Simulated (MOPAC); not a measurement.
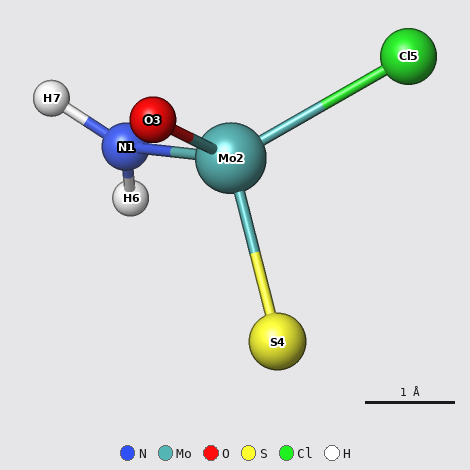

Fig. 1: The input geometry (ball-and-stick view, seen at a tilt; atoms are numbered from 1 in the order of the input). Sticks mark near contacts.

**MoNH₂SClO (charge +1): geometry relaxation (part 1 of 2)**

System: MoNH₂SClO, charge +1, multiplicity 2.
Method: PM7, unrestricted, dispersion built in (MOPAC 23.2.5).

The geometry was optimised with PM7.

## Input (mol.mop)
```
PM7 DOUBLET CHARGE=1 DISP UHF GNORM=0.05 CYCLES=300 THREADS=1 AUX(PRECISION=6)


N     -0.822477 +1     0.686613 +1     0.764832 +1
Mo     0.485602 +1    -0.354789 +1    -0.316995 +1
O      1.688091 +1    -0.973131 +1     0.713496 +1
S     -0.557119 +1    -2.058667 +1    -1.124329 +1
Cl     1.471286 +1     0.688398 +1    -2.136448 +1
H     -1.801745 +1     0.768366 +1     0.567693 +1
H     -0.620242 +1     1.063321 +1     1.672074 +1
```

Command:
```bash
mopac mol.mop
```

## What the program printed
```
MOPAC v23.2.5
PM7 CALCULATION RESULTS

 *  PM7        - The PM7 Hamiltonian to be used
 *  DOUBLET    - SPIN STATE DEFINED AS A DOUBLET
 *  UHF        - UNRESTRICTED HARTREE-FOCK CALCULATION
 *
 *
 *
 *                 CHARGE ON SYSTEM = +1
 *
 *
 *
 *  THREADS=1  - MULTI-THREADING NOT USED
 *  CYCLES=    - DO A MAXIMUM OF 300 STEPS
 *  GNORM      - EXIT WHEN GRADIENT NORM DROPS BELOW 0.050
 *  AUX        - OUTPUT AUXILIARY INFORMATION
 *  DISP       - PRINT DISPERSION AND HYDROGEN BOND ENERGIES
PM7 DOUBLET CHARGE=1 DISP UHF GNORM=0.05 CYCLES=300 THREADS=1 AUX(PRECISION=6)

   ATOM   CHEMICAL          X               Y               Z
  NUMBER   SYMBOL      (ANGSTROMS)     (ANGSTROMS)     (ANGSTROMS)

     1       N         -0.82247700  *   0.68661300  *   0.76483200  *
     2      Mo          0.48560200  *  -0.35478900  *  -0.31699500  *
     3       O          1.68809100  *  -0.97313100  *   0.71349600  *
     4       S         -0.55711900  *  -2.05866700  *  -1.12432900  *
     5      Cl          1.47128600  *   0.68839800  *  -2.13644800  *
     6       H         -1.80174500  *   0.76836600  *   0.56769300  *
     7       H         -0.62024200  *   1.06332100  *   1.67207400  *

          CARTESIAN COORDINATES

    NO.       ATOM           X           Y           Z

     1         N         -0.8225      0.6866      0.7648
     2        Mo          0.4856     -0.3548     -0.3170
     3         O          1.6881     -0.9731      0.7135
     4         S         -0.5571     -2.0587     -1.1243
     5        Cl          1.4713      0.6884     -2.1364
     6         H         -1.8017      0.7684      0.5677
     7         H         -0.6202      1.0633      1.6721

           Empirical Formula: H2 N O Mo S Cl  =     7 atoms

      MOLECULAR POINT GROUP   :   C1

 DOUBLET STATE CALCULATION

          UHF CALCULATION, NO. OF ALPHA ELECTRONS =   16
                           NO. OF BETA  ELECTRONS =   15

          Geometry optimization using EF

          DIAGONAL MATRIX USED AS START HESSIAN
```

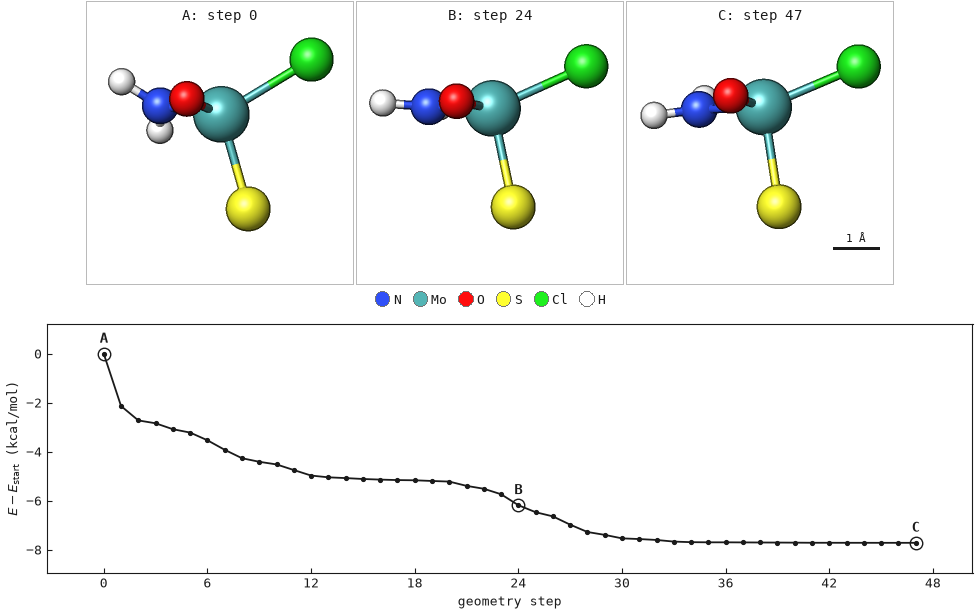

Fig. 2: Frames of the relaxation (ball-and-stick view, seen at a tilt) above the curves, on which the letters mark them (steps are counted from 0).

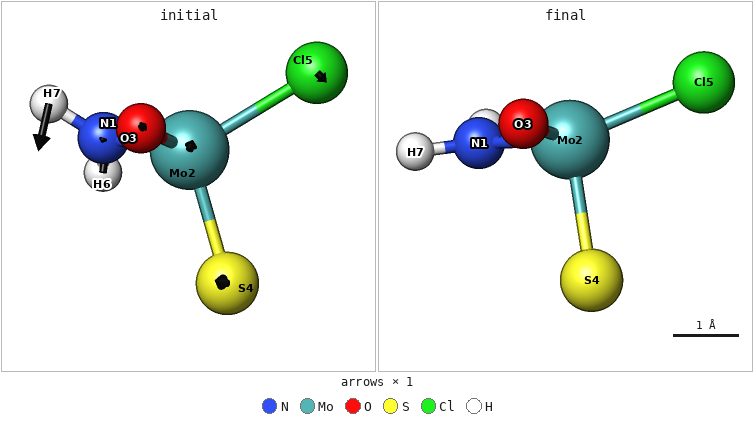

Fig. 3: Before (left) and after (right) the relaxation, at one scale (ball-and-stick view, seen at a tilt). The black arrows give the displacements, at true length. Over 47 geometry steps the energy falls by 7.72 kcal/mol. The largest force component goes from 2.7 to 0.0012 eV/Å. The atom that moves furthest after the best rigid fit is H7 (0.76 Å). Largest moves by element: H 0.76 Å, S 0.29 Å, Cl 0.22 Å, Mo 0.20 Å, O 0.13 Å, N 0.08 Å. Among the contacts that change: Mo2–S4 2.155 → 2.242 Å, Mo2–Cl5 2.317 → 2.264 Å, N1–Mo2 1.991 → 1.966 Å, N1–H6 1.002 → 1.016 Å. Among the angles that change: O3–Mo2–S4 106.4° → 92.9°, N1–Mo2–Cl5 118.1° → 130.6°, N1–Mo2–S4 107.4° → 101.6°. (Atoms are counted from 1 in the order of the input.)

```
 CYCLE:     1 TIME:   0.039 TIME LEFT:  2.00D  GRAD.:    85.477 HEAT:  138.5299
 CYCLE:     2 TIME:   0.016 TIME LEFT:  2.00D  GRAD.:    47.672 HEAT:  136.3972
 CYCLE:     3 TIME:   0.008 TIME LEFT:  2.00D  GRAD.:    23.594 HEAT:  135.8090
 CYCLE:     4 TIME:   0.008 TIME LEFT:  2.00D  GRAD.:    28.751 HEAT:  135.6922
 CYCLE:     5 TIME:   0.008 TIME LEFT:  2.00D  GRAD.:    20.176 HEAT:  135.4504
 CYCLE:     6 TIME:   0.008 TIME LEFT:  2.00D  GRAD.:    21.700 HEAT:  135.3127
 CYCLE:     7 TIME:   0.008 TIME LEFT:  2.00D  GRAD.:    13.257 HEAT:  134.9991
 CYCLE:     8 TIME:   0.000 TIME LEFT:  2.00D  GRAD.:    10.929 HEAT:  134.6100
 CYCLE:     9 TIME:   0.008 TIME LEFT:  2.00D  GRAD.:     7.855 HEAT:  134.2669
 CYCLE:    10 TIME:   0.016 TIME LEFT:  2.00D  GRAD.:     6.669 HEAT:  134.1205
 CYCLE:    11 TIME:   0.000 TIME LEFT:  2.00D  GRAD.:     7.387 HEAT:  134.0128
 CYCLE:    12 TIME:   0.008 TIME LEFT:  2.00D  GRAD.:     7.509 HEAT:  133.7847
 CYCLE:    13 TIME:   0.008 TIME LEFT:  2.00D  GRAD.:     7.658 HEAT:  133.5591
 CYCLE:    14 TIME:   0.008 TIME LEFT:  2.00D  GRAD.:     4.410 HEAT:  133.4868
 CYCLE:    15 TIME:   0.000 TIME LEFT:  2.00D  GRAD.:     3.833 HEAT:  133.4555
 CYCLE:    16 TIME:   0.008 TIME LEFT:  2.00D  GRAD.:     2.345 HEAT:  133.4185
 CYCLE:    17 TIME:   0.008 TIME LEFT:  2.00D  GRAD.:     2.620 HEAT:  133.3937
 CYCLE:    18 TIME:   0.008 TIME LEFT:  2.00D  GRAD.:     3.005 HEAT:  133.3742
 CYCLE:    19 TIME:   0.008 TIME LEFT:  2.00D  GRAD.:     2.447 HEAT:  133.3658
 CYCLE:    20 TIME:   0.000 TIME LEFT:  2.00D  GRAD.:     3.273 HEAT:  133.3374
 CYCLE:    21 TIME:   0.008 TIME LEFT:  2.00D  GRAD.:     3.040 HEAT:  133.3131
 CYCLE:    22 TIME:   0.016 TIME LEFT:  2.00D  GRAD.:     9.864 HEAT:  133.1379
 CYCLE:    23 TIME:   0.008 TIME LEFT:  2.00D  GRAD.:    18.559 HEAT:  133.0202
 CYCLE:    24 TIME:   0.008 TIME LEFT:  2.00D  GRAD.:    18.303 HEAT:  132.7957
 CYCLE:    25 TIME:   0.008 TIME LEFT:  2.00D  GRAD.:    16.451 HEAT:  132.3492
 CYCLE:    26 TIME:   0.008 TIME LEFT:  2.00D  GRAD.:    23.487 HEAT:  132.0626
 CYCLE:    27 TIME:   0.008 TIME LEFT:  2.00D  GRAD.:    24.053 HEAT:  131.8923
 CYCLE:    28 TIME:   0.008 TIME LEFT:  2.00D  GRAD.:    19.829 HEAT:  131.5541
 CYCLE:    29 TIME:   0.008 TIME LEFT:  2.00D  GRAD.:    12.342 HEAT:  131.2549
 CYCLE:    30 TIME:   0.008 TIME LEFT:  2.00D  GRAD.:    18.259 HEAT:  131.1377
 CYCLE:    31 TIME:   0.008 TIME LEFT:  2.00D  GRAD.:     4.073 HEAT:  130.9953
 CYCLE:    32 TIME:   0.008 TIME LEFT:  2.00D  GRAD.:     4.338 HEAT:  130.9669
 CYCLE:    33 TIME:   0.000 TIME LEFT:  2.00D  GRAD.:     3.936 HEAT:  130.9300
 CYCLE:    34 TIME:   0.016 TIME LEFT:  2.00D  GRAD.:     6.398 HEAT:  130.8633
 CYCLE:    35 TIME:   0.008 TIME LEFT:  2.00D  GRAD.:     2.939 HEAT:  130.8399
 CYCLE:    36 TIME:   0.008 TIME LEFT:  2.00D  GRAD.:     1.294 HEAT:  130.8336
 CYCLE:    37 TIME:   0.008 TIME LEFT:  2.00D  GRAD.:     1.447 HEAT:  130.8336
 CYCLE:    38 TIME:   0.008 TIME LEFT:  2.00D  GRAD.:     1.022 HEAT:  130.8302
 CYCLE:    39 TIME:   0.008 TIME LEFT:  2.00D  GRAD.:     1.463 HEAT:  130.8264
 CYCLE:    40 TIME:   0.000 TIME LEFT:  2.00D  GRAD.:     1.140 HEAT:  130.8234
 CYCLE:    41 TIME:   0.008 TIME LEFT:  2.00D  GRAD.:     1.762 HEAT:  130.8201
 CYCLE:    42 TIME:   0.008 TIME LEFT:  2.00D  GRAD.:     0.781 HEAT:  130.8155
 CYCLE:    43 TIME:   0.008 TIME LEFT:  2.00D  GRAD.:     0.635 HEAT:  130.8151
 CYCLE:    44 TIME:   0.000 TIME LEFT:  2.00D  GRAD.:     0.751 HEAT:  130.8140
 CYCLE:    45 TIME:   0.008 TIME LEFT:  2.00D  GRAD.:     0.467 HEAT:  130.8136
 CYCLE:    46 TIME:   0.008 TIME LEFT:  2.00D  GRAD.:     0.244 HEAT:  130.8131
 CYCLE:    47 TIME:   0.008 TIME LEFT:  2.00D  GRAD.:     0.113 HEAT:  130.8129
 CYCLE:    48 TIME:   0.000 TIME LEFT:  2.00D  GRAD.:     0.047 HEAT:  130.8129

     GRADIENT =  0.04723 IS LESS THAN CUTOFF =  0.05000

 -------------------------------------------------------------------------------
 PM7 DOUBLET CHARGE=1 DISP UHF GNORM=0.05 CYCLES=300 THREADS=1 AUX(PRECISION=6)

     GEOMETRY OPTIMISED USING EIGENVECTOR FOLLOWING (EF).
     SCF FIELD WAS ACHIEVED

                              PM7 CALCULATION

          FINAL HEAT OF FORMATION =        130.81284 KCAL/MOL =     547.32090 KJ/MOL

          TOTAL ENERGY            =     -26451.84466 KCAL/MOL = ELECTRONIC ENERGY + CORE-CORE REPULSION
          ENERGY OF ATOMS         =      26583.23181 KCAL/MOL
                              SUM =        131.38715 KCAL/MOL
          DISPERSION ENERGY       =         -0.57431 KCAL/MOL
                              SUM =        130.81284 KCAL/MOL = FINAL HEAT OF FORMATION

          TOTAL ENERGY            =      -1147.06055 EV
          ELECTRONIC ENERGY       =      -3185.39418 EV
          CORE-CORE REPULSION     =       2038.33363 EV
          COSMO AREA              =        139.99 SQUARE ANGSTROMS
          COSMO VOLUME            =        134.47 CUBIC ANGSTROMS

          GRADIENT NORM           =          0.04723          =       0.01785 PER ATOM
          IONIZATION POTENTIAL    =         14.368867 EV
          ALPHA SOMO LUMO (EV)    =        -14.620 -6.317
          BETA  SOMO LUMO (EV)    =        -14.369 -8.445
          NO. OF ALPHA ELECTRONS  =         16
          NO. OF BETA  ELECTRONS  =         15
          MOLECULAR WEIGHT        =        195.4749         POINT GROUP:  C1

          MOLECULAR DIMENSIONS (Angstroms)

            Atom       Atom       Distance
            H     7   Cl     5     4.74098
            H     6    O     3     3.62707
            O     3    S     4     2.63264

          SCF CALCULATIONS        =         55

          WALL-CLOCK TIME         =      0.391 SECONDS
          COMPUTATION TIME        =      0.337 SECONDS

   ATOM   CHEMICAL          X               Y               Z
  NUMBER   SYMBOL      (ANGSTROMS)     (ANGSTROMS)     (ANGSTROMS)

     1       N         -0.87772180  *   0.58406252  *   0.81979026  *
     2      Mo          0.49944087  *  -0.20549534  *  -0.33995504  *
     3       O          1.61135627  *  -1.04982198  *   0.63164839  *
     4       S         -0.50953603  *  -2.08794024  *  -1.02226414  *
     5      Cl          1.49975080  *   0.60540333  *  -2.20164557  *
     6       H         -1.43236148  *   1.40890089  *   0.61165313  *
     7       H         -1.05015596  *   0.31138807  *   1.78438424  *

                             CARTESIAN COORDINATES

   1    N       -0.877721798     0.584062518     0.819790256
   2   Mo        0.499440868    -0.205495340    -0.339955043
   3    O        1.611356274    -1.049821985     0.631648392
   4    S       -0.509536028    -2.087940240    -1.022264144
   5   Cl        1.499750803     0.605403327    -2.201645565
   6    H       -1.432361476     1.408900885     0.611653133
   7    H       -1.050155965     0.311388075     1.784384245

           Empirical Formula: H2 N O Mo S Cl  =     7 atoms

      MOLECULAR POINT GROUP   :   C1

          ALPHA EIGENVALUES
 -40.82913 -35.56020 -30.72424 -29.94903 -23.55611 -22.00362 -21.58304 -20.28096
 -19.27924 -19.04716 -16.85051 -16.15899 -16.12536 -15.72648 -15.12272 -14.62028
  -6.31663  -6.09546  -6.04818  -5.42432  -5.41288  -5.16174  -5.00559  -4.93034
  -4.49883  -3.71824  -3.24801   0.08866   1.08865  65.39962  65.42808  65.53109
  66.32479  66.32550  76.82843  77.28843  77.79995

           BETA EIGENVALUES
 -40.71701 -34.12221 -30.53793 -28.09366 -23.50812 -21.75007 -21.07126 -20.23991
 -19.08913 -18.66724 -16.67445 -16.06457 -15.90034 -15.44643 -14.36887  -8.44493
  -6.28951  -5.93020  -5.50190  -5.18665  -5.10276  -5.06434  -4.95229  -4.60307
  -4.39430  -3.64508  -3.05662   0.10605   1.09927  65.38559  65.41247  65.51908
  66.31398  66.31536  76.74474  77.09527  77.59210

              NET ATOMIC CHARGES AND DIPOLE CONTRIBUTIONS

  ATOM NO.   TYPE          CHARGE      No. of ELECS.   s-Pop       p-Pop       d-Pop
    1          N          -0.689582        5.6896     1.60727     4.08231
    2         Mo           1.383210        4.6168     0.25000     0.01191     4.35488
    3          O          -0.314115        6.3141     1.83077     4.48334
    4          S           0.205566        5.7944     1.93822     3.77642     0.07979
    5         Cl          -0.229726        7.2297     1.98495     5.24209     0.00268
    6          H           0.320404        0.6796     0.67960
    7          H           0.324243        0.6758     0.67576
 DIPOLE           X         Y         Z       TOTAL
 POINT-CHG.    -4.556    -0.021     2.148     5.037
 HYBRID        -0.427     0.423     0.143     0.618
 SUM           -4.984     0.402     2.291     5.500

          ATOMIC ORBITAL ELECTRON POPULATIONS

     Atom    s        px        py        pz      x^2-y^2     xz        z^2       yz        xy
    1  N   1.60727   1.40363   1.36401   1.31467
    2 Mo   0.25000   0.00459   0.00339   0.00393   0.91595   0.77638   0.88009   0.90080   0.88167
    3  O   1.83077   1.56474   1.36068   1.55792
    4  S   1.93822   1.16890   1.20976   1.39777   0.01835   0.00592   0.00869   0.02370   0.02312
    5 Cl   1.98495   1.81118   1.82107   1.60984   0.00036   0.00047   0.00067   0.00065   0.00053
    6  H   0.67960
    7  H   0.67576

                    (SZ)    =    0.500000
                    (S**2)  =    0.779265

          ATOMIC ORBITAL SPIN POPULATIONS

    Atom   Total    s     px     py     pz   x^2-y^2  xz     z^2    yz     xy
         Atomic
    1  N  0.0524  0.001  0.030  0.017  0.005
    2 Mo -0.1915 -0.013 -0.000 -0.000 -0.000 -0.060 -0.026 -0.030 -0.026 -0.037
    3  O  0.3493  0.013  0.057  0.231  0.049
    4  S  0.8177  0.008  0.464  0.219  0.111  0.004 -0.000 -0.000  0.003  0.008
    5 Cl -0.0208 -0.000 -0.007 -0.005 -0.008 -0.000 -0.000  0.000 -0.000 -0.000
    6  H -0.0025 -0.003
    7  H -0.0046 -0.005

 *                    *
 * JOB ENDED NORMALLY *
 *                    *

 TOTAL JOB TIME:             0.40 SECONDS

 == MOPAC DONE ==
```

## Trajectory as extended XYZ (Å, eV, eV/Å), 30 of the 48 frames kept, from step=0 to step=47
```
7
Properties=species:S:1:pos:R:3:forces:R:3 step=0 energy=6.00723
N    -0.8225    0.6866    0.7648    0.7731  -0.6792  -0.5775
Mo    0.4856   -0.3548   -0.3170    0.3191   2.6958   0.0291
O     1.6881   -0.9731    0.7135    0.1871  -0.3046   0.1022
S    -0.5571   -2.0587   -1.1243   -0.6958  -1.6845  -0.5793
Cl    1.4713    0.6884   -2.1364   -0.4029  -0.3830   0.8363
H    -1.8017    0.7684    0.5677   -0.1949   0.2105  -0.0653
H    -0.6202    1.0633    1.6721    0.0143   0.1449   0.2546
7
Properties=species:S:1:pos:R:3:forces:R:3 step=2 energy=5.88924
N    -0.8123    0.6774    0.7667    0.1807  -0.1952  -0.2019
Mo    0.4978   -0.3113   -0.3240   -0.7647  -0.1943   0.0226
O     1.6814   -0.9800    0.6941    0.0509  -0.0590  -0.0083
S    -0.5711   -2.1044   -1.1354    0.2690  -0.0214   0.1665
Cl    1.4627    0.6687   -2.1023    0.1580   0.2260  -0.1450
H    -1.8028    0.7790    0.5619    0.1243   0.1913  -0.0576
H    -0.6196    1.0648    1.6764   -0.0183   0.0526   0.2236
7
Properties=species:S:1:pos:R:3:forces:R:3 step=3 energy=5.88417
N    -0.8094    0.6770    0.7588    0.1163   0.1138   0.4545
Mo    0.4891   -0.3215   -0.3239   -0.4432   0.5494  -0.3537
O     1.6781   -0.9805    0.6824    0.3138  -0.2370   0.2559
S    -0.5644   -2.0995   -1.1224   -0.0126  -0.4883  -0.0645
Cl    1.4704    0.6791   -2.1041   -0.0116   0.0588   0.1101
H    -1.7990    0.7904    0.5539    0.1369   0.1768  -0.0453
H    -0.6199    1.0667    1.6968   -0.0997  -0.1735  -0.3569
7
Properties=species:S:1:pos:R:3:forces:R:3 step=5 energy=5.86771
N    -0.8021    0.6825    0.7743   -0.2387  -0.0045  -0.1644
Mo    0.4770   -0.3095   -0.3233    0.0266  -0.3615  -0.5515
O     1.6783   -0.9884    0.6703   -0.0644   0.0442  -0.0399
S    -0.5615   -2.1252   -1.1224    0.2090   0.0233   0.1195
Cl    1.4814    0.6831   -2.1029   -0.0951  -0.0022   0.2367
H    -1.7884    0.8104    0.5469    0.1463   0.1680  -0.0092
H    -0.6218    1.0617    1.6819    0.0164   0.1327   0.4087
```

Hardware used: one thread of Arm Neoverse V2. The host was shared with other jobs.
